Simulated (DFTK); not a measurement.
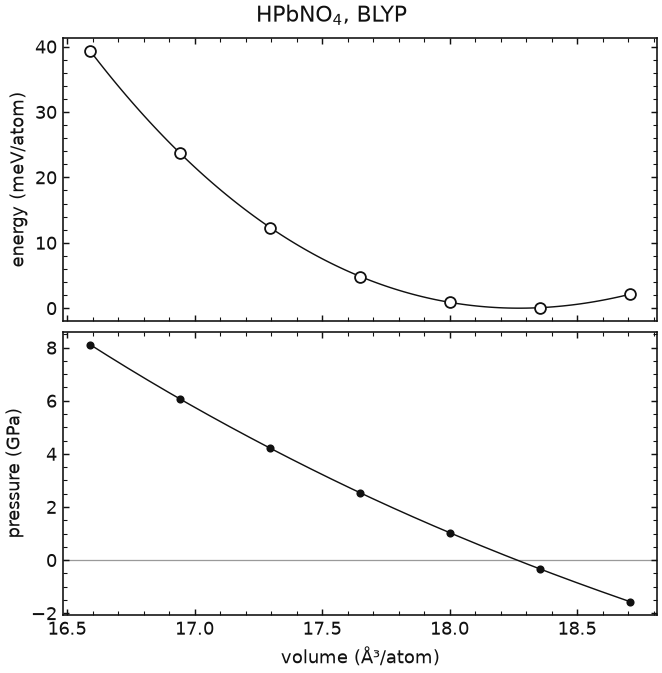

The plot gives the computed energy and pressure against volume for HPbNO₄, space group P1 (No. 1) (cell built by us, not taken from a database).

Cell as given: a = 3.858 Å, b = 5.535 Å, c = 6.055 Å, α = 106.62°, β = 93.97°, γ = 90.45°; 7 atoms.

Computed with DFTK 0.8.2: plane-wave DFT, no spin polarisation; energies at scaled volumes of the given cell, shape and fractions fixed, counted from the fit's minimum, third-order Birch-Murnaghan fit. Level: BLYP.

k mesh 4×3×3; occupations Fermi–Dirac; smearing width 0.05 eV; potentials dojo.nc.sr.pbe.v0_4_1.standard; wave cutoff 1143 eV.

Q: Give the fitted equation-of-state parameters.

A: A third-order Birch–Murnaghan fit gives V0 = 18.27 Å³/atom, B0 = 68.8 GPa and B′ = 4.2.

Q: How does the pressure vary with volume?

A: It falls from 8.11 GPa at volume 16.59 Å³/atom to −1.57 GPa at 18.71 Å³/atom, and changes sign near 18.27 Å³/atom.

Keep in mind: spin-orbit coupling left out, heavy elements; shape and atomic fractions are frozen while scaling, which makes layered, chain and framework solids too stiff.

The BLYP equation of state behind this (7 atoms in its input) took 55 min of wall time on 4 threads of Intel Xeon 6975P-C (Granite Rapids). The command was `julia --threads=4 run.jl`. The host was shared, so the time is rough.
